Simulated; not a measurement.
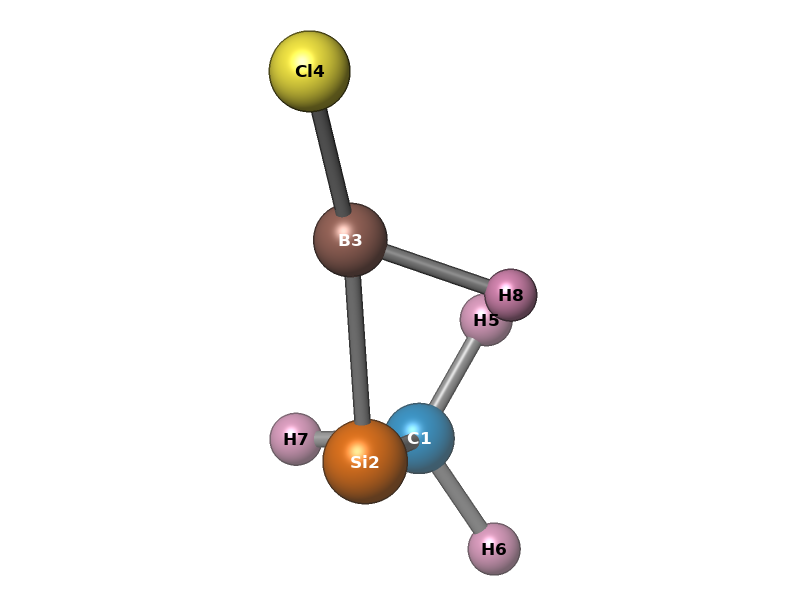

C1 lies behind Si2. The molecule seen a little off the Si2–C1 bond, Si2 in front. Depth is shown by fading: the farther an atom, the more it takes the colour of the background. The computed structure is the end point of a PBE-D4/def2-SVP optimisation. No frequency run is at hand to confirm it as a minimum.

What is the torsion angle B3–Si2–C1–H5? The sign is positive where the front bond must turn clockwise to cover the back bond.

26°, synperiplanar.

The run behind this (8 atoms in its input) took 17 s on 2 threads of Intel Xeon 6975P-C. The host was shared, so the time is rough. The program was a development build.
